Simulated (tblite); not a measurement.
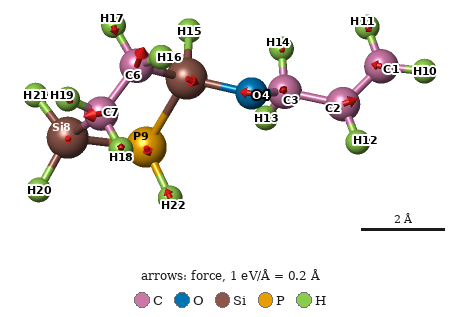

Starting geometry of C5H13OPSi2 with the computed forces as red arrows. Style: ball-and-stick. Shown at a tilt.

The calculation used tblite, GFN2-xTB geometry optimisation, gas phase. 

Q: What follows when this structure is relaxed?

A: It isn't relaxed: the largest force vector, on a C atom, is 3.83 eV/Å. The final displacements have little in common with the starting forces (cosine between the two patterns 0.09). The largest move after the best rigid fit is that of an H atom, 1.27 Å. Largest moves by element: H 1.27 Å, O 0.88 Å, C 0.72 Å, Si 0.70 Å, P 0.65 Å. Some distances before and after: C–Si 1.822 → 1.906 Å, H–P 1.461 → 1.382 Å, C–C 1.471 → 1.528 Å, O–Si 1.678 → 1.622 Å. Bond angles that change, for instance: C–O–Si 108.2° → 126.1°, O–Si–C 117.6° → 105.6°, Si–P–H 105.8° → 94.5°. Among other motions, torsion angles change about O–Si by about 25°. The energy falls by 0.978 eV in 203 geometry steps. The run took 2 s on 1 thread of Arm Neoverse V2 (shared host).
